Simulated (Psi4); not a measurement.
Single-point calculation of GeH₂F (charge −1)

The run: single-point calculation of GeH₂F, charge −1, SMILES [F][GeH2-]. Method and program: SCS-MP2/aug-cc-pVDZ, RHF (Psi4 1.11).

The geometry was optimised with hf/aug-cc-pVDZ.

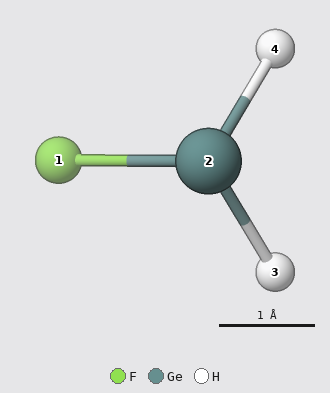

Fig. 1: The input geometry (ball-and-stick view, seen on its broad side; atoms are numbered from 1 in the order of the input). Sticks mark near contacts. Bond lengths as drawn: F–Ge 1.85 Å and Ge–H 1.61 Å.

Input file (input.dat):
```
memory 1600 MB

molecule molecule1 {
  -1 1
  F      0.120504    -0.597582     1.542660
  Ge     0.538898    -0.426131    -0.248088
  H     -0.978665    -0.491888    -0.776386
  H      0.588467     1.181714    -0.250029
}

set {
  basis       aug-cc-pVDZ
  freeze_core true
}

result, w = energy("scs-mp2", return_wfn=True)
print_variables()
```

Hardware: 1 thread of Intel Xeon (Granite Rapids), 64 GiB of memory available, shared host.

Launch command:
```bash
psi4 -i input.dat -o output.dat -n 1
```

The program's output:
```
Psi4 1.11 release

   => Loading Basis Set <=

    Name: AUG-CC-PVDZ
    Role: ORBITAL
    Keyword: BASIS

         ---------------------------------------------------------
                                   SCF
                              RHF Reference
                        1 Threads,   1525 MiB Core
         ---------------------------------------------------------

  ==> Geometry <==

    Molecular point group: c1
    Full point group: C1

    Geometry (in Angstrom), charge = -1, multiplicity = 1:

       Center              X                  Y                   Z               Mass
    ------------   -----------------  -----------------  -----------------  -----------------
         F           -0.319081037941    -0.153510975895     1.438013151398    18.998403162730
         GE           0.099312962059     0.017940024105    -0.352734848602    73.921177761000
         H           -1.418250037941    -0.047816975895    -0.881032848602     1.007825032230
         H            0.148881962059     1.625785024105    -0.354675848602     1.007825032230

  Running in c1 symmetry.

  Rotational constants: A =      3.31568  B =      0.30957  C =      0.30679 [cm^-1]
  Rotational constants: A =  99401.51814  B =   9280.69279  C =   9197.42777 [MHz]
  Nuclear repulsion =  107.505464330337318

  Charge       = -1
  Multiplicity = 1
  Electrons    = 44
  Nalpha       = 22
  Nbeta        = 22

  ==> Algorithm <==

  SCF Algorithm Type is PK.
  DIIS enabled.
  MOM disabled.
  Fractional occupation disabled.
  Guess Type is SAD.
  Energy threshold   = 1.00e-08
  Density threshold  = 1.00e-08
  Integral threshold = 1.00e-12

  ==> Primary Basis <==

  Basis Set: AUG-CC-PVDZ
    Blend: AUG-CC-PVDZ
    Number of shells: 33
    Number of basis functions: 77
    Number of Cartesian functions: 82
    Spherical Harmonics?: true
    Max angular momentum: 2

  ==> Integral Setup <==

  Using in-core PK algorithm.
   Calculation information:
      Number of atoms:                   4
      Number of AO shells:              33
      Number of primitives:            132
      Number of atomic orbitals:        82
      Number of basis functions:        77

      Integral cutoff                 1.00e-12
      Number of threads:                 1

  Performing in-core PK
  Using 9021012 doubles for integral storage.
  We computed 157640 shell quartets total.
  Whereas there are 157641 unique shell quartets.

  ==> DiskJK: Disk-Based J/K Matrices <==

    J tasked:                  Yes
    K tasked:                  Yes
    wK tasked:                  No
    Memory [MiB]:             1144
    Schwarz Cutoff:          1E-12

  Minimum eigenvalue in the overlap matrix is 1.0235959978E-03.
  Reciprocal condition number of the overlap matrix is 1.6557639752E-04.
    Using symmetric orthogonalization.

  ==> Pre-Iterations <==

  SCF Guess: Superposition of Atomic Densities via on-the-fly atomic UHF (no occupation information).

   -------------------------
    Irrep   Nso     Nmo
   -------------------------
     A         77      77
   -------------------------
    Total      77      77
   -------------------------

  ==> Iterations <==

                        Total Energy        Delta E     RMS |[F,P]|

   @RHF iter SAD: -2171.09627393751816   -2.17110e+03   0.00000e+00
   @RHF iter   1: -2175.24731563688238   -4.15104e+00   1.50998e-02 DIIS/ADIIS
   @RHF iter   2: -2175.88106537941349   -6.33750e-01   6.19242e-03 DIIS/ADIIS
   @RHF iter   3: -2175.97737992963630   -9.63146e-02   5.97811e-04 DIIS/ADIIS
   @RHF iter   4: -2175.98009355777731   -2.71363e-03   2.04259e-04 DIIS/ADIIS
   @RHF iter   5: -2175.98041223715654   -3.18679e-04   1.00517e-04 DIIS/ADIIS
   @RHF iter   6: -2175.98048777073700   -7.55336e-05   2.51960e-05 DIIS
   @RHF iter   7: -2175.98049653071394   -8.75998e-06   4.01858e-06 DIIS
   @RHF iter   8: -2175.98049669412467   -1.63411e-07   8.56251e-07 DIIS
   @RHF iter   9: -2175.98049670289993   -8.77526e-09   1.82742e-07 DIIS
   @RHF iter  10: -2175.98049670342607   -5.26143e-10   4.67519e-08 DIIS
   @RHF iter  11: -2175.98049670346063   -3.45608e-11   9.98864e-09 DIIS
  Energy and wave function converged.

  ==> Post-Iterations <==

    Orbital Energies [Eh]
    ---------------------

    Doubly Occupied:

       1A   -405.064804     2A    -51.964111     3A    -46.053018
       4A    -46.052494     5A    -46.052124     6A    -26.028091
       7A     -6.980642     8A     -4.955890     9A     -4.953816
      10A     -4.950862    11A     -1.431282    12A     -1.422841
      13A     -1.419013    14A     -1.417049    15A     -1.414136
      16A     -1.286419    17A     -0.493699    18A     -0.385633
      19A     -0.384312    20A     -0.343352    21A     -0.217581
      22A     -0.089803

    Virtual:

      23A      0.163713    24A      0.182413    25A      0.183342
      26A      0.200678    27A      0.215291    28A      0.303325
      29A      0.336650    30A      0.363243    31A      0.377846
      32A      0.382808    33A      0.425385    34A      0.426116
      35A      0.490205    36A      0.496771    37A      0.503143
      38A      0.537431    39A      0.544528    40A      0.567233
      41A      0.579884    42A      0.634157    43A      0.674164
      44A      0.699116    45A      0.710210    46A      0.753864
      47A      0.818403    48A      0.892179    49A      0.903377
      50A      0.980047    51A      1.000704    52A      1.011632
      53A      1.052907    54A      1.219064    55A      1.221270
      56A      1.379586    57A      1.454781    58A      1.618593
      59A      1.667586    60A      1.747458    61A      1.754241
      62A      1.843236    63A      1.956410    64A      1.973967
      65A      2.045116    66A      2.191649    67A      2.195841
      68A      2.225460    69A      2.398417    70A      2.443134
      71A      2.464938    72A      2.991068    73A      5.139674
      74A      5.155699    75A      5.241749    76A      5.251609
      77A      5.353573

    Final Occupation by Irrep:
              A
    DOCC [    22 ]
    NA   [    22 ]
    NB   [    22 ]

  @RHF Final Energy: -2175.98049670346063

   => Energetics <=

    Nuclear Repulsion Energy =            107.5054643303373183
    One-Electron Energy =               -3260.2499768450438751
    Two-Electron Energy =                 976.7640158112458266
    Total Energy =                      -2175.9804967034606307

Computation Completed

Properties will be evaluated at   0.000000,   0.000000,   0.000000 [a0]

Properties computed using the SCF density matrix

 Multipole Moments:

 ------------------------------------------------------------------------------------
     Multipole            Electronic (a.u.)      Nuclear  (a.u.)        Total (a.u.)
 ------------------------------------------------------------------------------------

 L = 1.  Multiply by 2.5417464519 to convert [e a0] to [Debye]
 Dipole X            :          1.9221675           -1.8199624            0.1022051
 Dipole Y            :         -1.4712999            1.4559396           -0.0153604
 Dipole Z            :         -1.0493205            0.7915959           -0.2577246
 Magnitude           :                                                    0.2776757

 ------------------------------------------------------------------------------------

	total time  =          4 seconds =       0.07 minutes
 MINTS: Wrapper to libmints.

   Calculation information:
      Number of threads:                 1
      Number of atoms:                   4
      Number of AO shells:              33
      Number of SO shells:              33
      Number of primitives:            132
      Number of atomic orbitals:        82
      Number of basis functions:        77

      Number of irreps:                  1
      Integral cutoff                 1.00e-12
      Number of functions per irrep: [  77 ]

 OEINTS: Overlap, kinetic, potential, dipole, and quadrupole integrals
         stored in file 35.

      Computing two-electron integrals...done
      Computed 4278194 non-zero two-electron integrals.
        Stored in file 33.

  Module OCC Options:
  ----------------------------------------------------------------------------
  ACTIVE                        => (empty)
  BASIS_RELATIVISTIC            => (empty)
  BENCH                         => (empty)
  CACHELEVEL                    => (empty)
  CCL_ENERGY                    => (empty)
  CC_MAXITER                    => (empty)
  CC_TYPE                       => (empty)
  CEPA_OS_SCALE                 => (empty)
  CEPA_SOS_SCALE                => (empty)
  CEPA_SS_SCALE                 => (empty)
  CEPA_TYPE                     => (empty)
  CI_TYPE                       => (empty)
  CUBEPROP_BASIS_FUNCTIONS      => (empty)
  CUBEPROP_FILEPATH             => (empty)
  CUBEPROP_ISOCONTOUR_THRESHOLD => (empty)
  CUBEPROP_ORBITALS             => (empty)
  CUBEPROP_TASKS                => (empty)
  CUBIC_BASIS_TOLERANCE         => (empty)
  CUBIC_BLOCK_MAX_POINTS        => (empty)
  CUBIC_GRID_OVERAGE            => (empty)
  CUBIC_GRID_SPACING            => (empty)
  CUTOFF                        => (empty)
  DDX                           => (empty)
  DEBUG                         => (empty)
  DERTYPE                       => (empty)
  DF_BASIS_CC                   => (empty)
  DIE_IF_NOT_CONVERGED          => (empty)
  DIIS_MAX_VECS                 => (empty)
  DIIS_MIN_VECS                 => (empty)
  DKH_ORDER                     => (empty)
  DOCC                          => (empty)
  DO_DIIS                       => (empty)
  DO_LEVEL_SHIFT                => (empty)
  DO_SCS                        => (empty)
  DO_SOS                        => (empty)
  E3_SCALE                      => (empty)
  EA_POLES                      => (empty)
  EKT_EA                        => (empty)
  EKT_IP                        => (empty)
  EP_EA_POLES                   => (empty)
  EP_IP_POLES                   => (empty)
  EP_MAXITER                    => (empty)
  EXTERNAL_POTENTIAL_SYMMETRY   => (empty)
  E_CONVERGENCE                 => 1e-06           !
  FREEZE_CORE                   => TRUE            !
  FREEZE_CORE_POLICY            => (empty)
  FROZEN_DOCC                   => (empty)
  FROZEN_UOCC                   => (empty)
  INTEGRAL_PACKAGE              => (empty)
  IP_POLES                      => (empty)
  LEVEL_SHIFT                   => (empty)
  LITERAL_CFOUR                 => (empty)
  LS_THC_BASIS_TOLERANCE        => (empty)
  LS_THC_DF                     => (empty)
  LS_THC_PRUNING_SCHEME         => (empty)
  LS_THC_RADIAL_POINTS          => (empty)
  LS_THC_SPHERICAL_POINTS       => (empty)
  LS_THC_S_EPSILON              => (empty)
  LS_THC_WEIGHTS_TOLERANCE      => (empty)
  MAT_NUM_COLUMN_PRINT          => (empty)
  MAX_MOGRAD_CONVERGENCE        => (empty)
  MAX_RADIAL_MOMENT             => (empty)
  MBIS_D_CONVERGENCE            => (empty)
  MBIS_MAXITER                  => (empty)
  MBIS_PRUNING_SCHEME           => (empty)
  MBIS_RADIAL_POINTS            => (empty)
  MBIS_SPHERICAL_POINTS         => (empty)
  MOGRAD_DAMPING                => (empty)
  MOLDEN_WITH_VIRTUAL           => (empty)
  MO_MAXITER                    => (empty)
  MO_READ                       => (empty)
  MO_STEP_MAX                   => (empty)
  MO_WRITE                      => (empty)
  MP2_OS_SCALE                  => (empty)
  MP2_SOS_SCALE                 => (empty)
  MP2_SOS_SCALE2                => (empty)
  MP2_SS_SCALE                  => (empty)
  MP2_TYPE                      => (empty)
  MP_TYPE                       => (empty)
  NAT_ORBS                      => (empty)
  NUM_FROZEN_DOCC               => (empty)
  NUM_FROZEN_UOCC               => (empty)
  NUM_GPUS                      => (empty)
  OCC_ORBS_PRINT                => (empty)
  OEPROP                        => (empty)
  OPT_METHOD                    => (empty)
  ORBITAL_OPTIMIZER_PACKAGE     => (empty)
  ORB_OPT                       => FALSE           !
  ORB_RESP_SOLVER               => (empty)
  ORTH_TYPE                     => (empty)
  OS_SCALE                      => (empty)
  PARENT_SYMMETRY               => (empty)
  PCG_BETA_TYPE                 => (empty)
  PCG_CONVERGENCE               => (empty)
  PCG_MAXITER                   => (empty)
  PCM                           => (empty)
  PE                            => (empty)
  PRINT                         => (empty)
  PRINT_NOONS                   => (empty)
  PROPERTIES                    => (empty)
  PROPERTIES_ORIGIN             => (empty)
  PUREAM                        => (empty)
  QC_MODULE                     => (empty)
  RAS1                          => (empty)
  RAS2                          => (empty)
  RAS3                          => (empty)
  RAS4                          => (empty)
  RELATIVISTIC                  => (empty)
  RELAXED                       => (empty)
  REMP_A                        => (empty)
  RESTRICTED_DOCC               => (empty)
  RESTRICTED_UOCC               => (empty)
  RMS_MOGRAD_CONVERGENCE        => (empty)
  R_CONVERGENCE                 => (empty)
  SCF_TYPE                      => (empty)
  SCREENING                     => (empty)
  SCS_TYPE                      => (empty)
  SOCC                          => (empty)
  SOS_TYPE                      => (empty)
  SPIN_SCALE_TYPE               => SCS             !
  SS_SCALE                      => (empty)
  SYMMETRIZE                    => (empty)
  TPDM_ABCD_TYPE                => (empty)
  WFN                           => (empty)
  WFN_TYPE                      => OMP2            !
  WRITER_FILE_LABEL             => (empty)
  ZORA_BASIS_TOLERANCE          => (empty)
  ZORA_NR_DEBUG                 => (empty)
  ZORA_PRUNING_SCHEME           => (empty)
  ZORA_RADIAL_POINTS            => (empty)
  ZORA_SPHERICAL_POINTS         => (empty)

 ==============================================================================
 ==============================================================================
 ==============================================================================

                             MP2

 ==============================================================================
 ==============================================================================
 ==============================================================================

	MO spaces per irreps...

	IRREP   FC    OCC   VIR  FV
	==============================
	   A    10    12    55    0
	==============================

	Memory is   1600 MB
	Cost of iabc is     24 MB
	Cost of abcd is     64 MB
	Switching to the incore algorithm for iabc..
	Switching to the incore algorithm for abcd..

	Computing MP2 energy using SCF MOs (Canonical MP2)...
	==============================================================================
	Nuclear Repulsion Energy (a.u.)    :   107.50546433033732
	SCF Energy (a.u.)                  : -2175.98049670346063
	REF Energy (a.u.)                  : -2175.98049670346063
	Alpha-Alpha Contribution (a.u.)    :    -0.04310623467123
	Alpha-Beta Contribution (a.u.)     :    -0.25962827440390
	Beta-Beta Contribution (a.u.)      :    -0.04310623467123
	Scaled_SS Correlation Energy (a.u.):    -0.02873748978082
	Scaled_OS Correlation Energy (a.u.):    -0.31155392928468
	SCS-MP2 Total Energy (a.u.)        : -2176.32078812252621
	SOS-MP2 Total Energy (a.u.)        : -2176.31801346018574
	SCSN-MP2 Total Energy (a.u.)       : -2176.13223064950307
	SCS-MP2-VDW Total Energy (a.u.)    : -2176.35592712936932
	SOS-PI-MP2 Total Energy (a.u.)     : -2176.34397628762599
	MP2 Correlation Energy (a.u.)      :    -0.34584074374636
	MP2 Total Energy (a.u.)            : -2176.32633744720715
	==============================================================================

	total time  =          0 seconds =       0.00 minutes

  Variable Map:
  ----------------------------------------------------------------------------
  "CURRENT CORRELATION ENERGY"           =>      -0.340291419066
  "CURRENT ENERGY"                       =>   -2176.320788122526
  "CURRENT REFERENCE ENERGY"             =>   -2175.980496703461
  "DD SOLVATION ENERGY"                  =>       0.000000000000
  "HF KINETIC ENERGY"                    =>    2175.021249492621
  "HF POTENTIAL ENERGY"                  =>   -4351.001746196082
  "HF TOTAL ENERGY"                      =>   -2175.980496703461
  "HF VIRIAL RATIO"                      =>       2.000441028892
  "MP2 CORRELATION ENERGY"               =>      -0.345840743747
  "MP2 DOUBLES ENERGY"                   =>      -0.345840743746
  "MP2 OPPOSITE-SPIN CORRELATION ENERGY" =>      -0.259628274404
  "MP2 SAME-SPIN CORRELATION ENERGY"     =>      -0.086212469342
  "MP2 SINGLES ENERGY"                   =>       0.000000000000
  "MP2 TOTAL ENERGY"                     =>   -2176.326337447207
  "NUCLEAR REPULSION ENERGY"             =>     107.505464330337
  "ONE-ELECTRON ENERGY"                  =>   -3260.249976845044
  "PCM POLARIZATION ENERGY"              =>       0.000000000000
  "PE ENERGY"                            =>       0.000000000000
  "SCF ITERATION ENERGY"                 =>   -2175.980496703461
  "SCF ITERATIONS"                       =>      11.000000000000
  "SCF TOTAL ENERGY"                     =>   -2175.980496703461
  "SCS(N)-MP2 CORRELATION ENERGY"        =>      -0.151733946042
  "SCS(N)-MP2 TOTAL ENERGY"              =>   -2176.132230649503
  "SCS-MP2 CORRELATION ENERGY"           =>      -0.340291419066
  "SCS-MP2 TOTAL ENERGY"                 =>   -2176.320788122526
  "SCS-MP2-VDW CORRELATION ENERGY"       =>      -0.375430425909
  "SCS-MP2-VDW TOTAL ENERGY"             =>   -2176.355927129369
  "SOS-MP2 CORRELATION ENERGY"           =>      -0.337516756725
  "SOS-MP2 TOTAL ENERGY"                 =>   -2176.318013460186
  "SOS-PI-MP2 CORRELATION ENERGY"        =>      -0.363479584165
  "SOS-PI-MP2 TOTAL ENERGY"              =>   -2176.343976287626
  "TWO-ELECTRON ENERGY"                  =>     976.764015811246

  Array Variable Map:
  ----------------------------------------------------------------------------
  "CURRENT DIPOLE"                       =>       0.102205075405 ... -0.257724565757 1 by 3
  "SCF DIPOLE"                           =>       0.102205075405 ... -0.257724565757 1 by 3
  "SCF TOTAL ENERGIES"                   =>   -2171.096273937518 ... -2175.980496703461 1 by 12

    Psi4 run time: 0:00:06.41
```

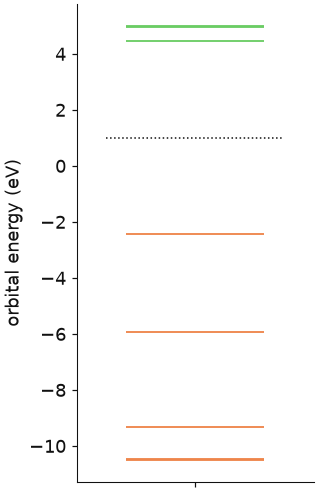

Fig. 2: Orbital energies near the frontier (SCF reference); the dotted line parts filled from empty levels, and levels within 0.02 eV of each other stand side by side. Highest filled −2.44 eV, lowest empty 4.45 eV, 6.89 eV apart.

Key numbers:

```json
{"quantity": "outcome", "value": "converged"}
{"quantity": "total energy", "value": "−2176.320788 hartree"}
{"quantity": "SCF energy", "value": "−2175.980497 hartree"}
{"quantity": "MP2 energy", "value": "−2176.326337 hartree"}
{"quantity": "correlation energy", "value": "−0.340291 hartree"}
{"quantity": "basis functions", "value": "77"}
{"quantity": "HOMO of the SCF reference", "value": "−2.44 eV"}
{"quantity": "LUMO of the SCF reference", "value": "4.45 eV"}
{"quantity": "wall time", "value": "7.2 s"}
{"quantity": "peak memory", "value": "0.45 GiB"}
```
